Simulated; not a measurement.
```tsv
atom	x (Å)	y (Å)	z (Å)
C	0.4366	0.5413	0.4387
C	-0.8092	0.3909	0.5099
Li	2.4712	0.7305	0.3325
Si	-2.6037	0.4553	0.5607
H	-2.8653	-1.0435	0.8463
H	4.1585	0.8875	0.2443
```

Geometry: B3LYP-D3(BJ)/def2-SVPD.

These are results of an electronic-structure code, isolated molecule in a Gaussian basis; Kohn-Sham density functional theory, functional PBE0, not measurements.

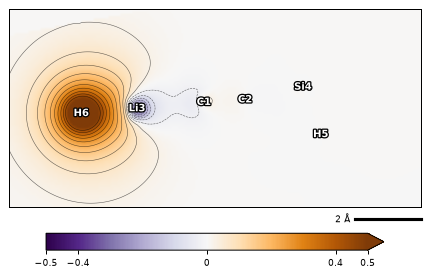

C2H2LiSi (SMILES [LiH-][C]#C[SiH]) (charge −1). The HOMO on the molecular plane (values in Å⁻³ᐟ²; the overall sign is arbitrary).

> Describe this orbital and give its energy.

It lies mainly on H6 (about 70 %) and Li3 (about 25 %); it is symmetric in the molecular plane (an in-plane orbital: σ, lone-pair or in-plane π type). Its energy is −1.47 eV.

Timing: the run behind this (6 atoms in its input) took 14 s of wall time on one thread of AMD EPYC (Zen 3). The host was shared, and the program was a development build.
